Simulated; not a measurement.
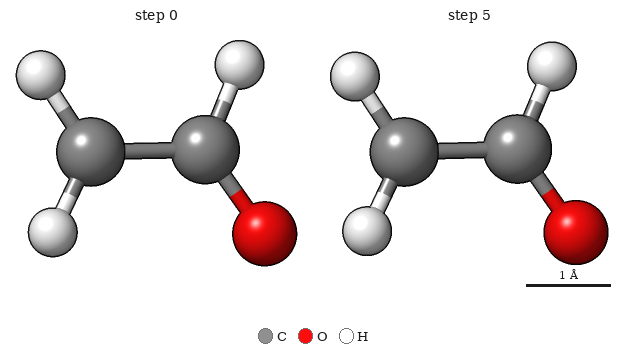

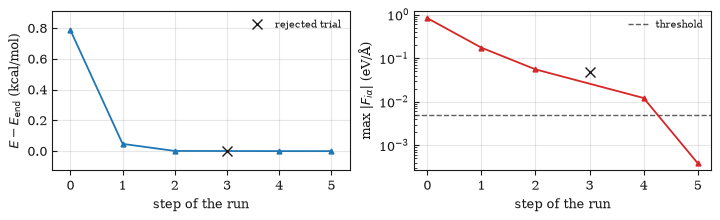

First and last geometry of a relaxation of C2H3O (multiplicity 2), with the history of the run. A ball-and-stick model, seen at a tilt.

The start comes from PBE-D4/def2-SVP.

The calculation used an electronic-structure code, UKS PBE0-D4/def2-TZVP. Settings: force threshold 0.005 eV/Å; at most 150 steps.

**Did the run converge, and what did it change?**

It converged. Over 4 accepted moves (5 points after the start) the energy falls by 0.79 kcal/mol. Largest force component: 0.83 eV/Å at the start, 0.00039 eV/Å at the end. The line search rejected the trial step at point 3 of the run, counted from 0. The O atom moves most after the best rigid fit: 0.026 Å. By element the largest moves are O 0.026 Å, H 0.023 Å, C 0.012 Å. Near-neighbour distances that change, for instance: C–H 1.129 → 1.106 Å, C–H 1.102 → 1.083 Å, C–C 1.436 → 1.420 Å, C–O 1.239 → 1.226 Å. The run took about 30 core-seconds on a shared host.

```csv
step,"E − E(0), kcal/mol","largest force component, eV/Å",note
0,0.00,0.8332,
1,-0.74,0.1747,
2,-0.79,0.0554,
3,-0.78,0.0478,rejected
4,-0.79,0.0122,
5,-0.79,0.0004,
```
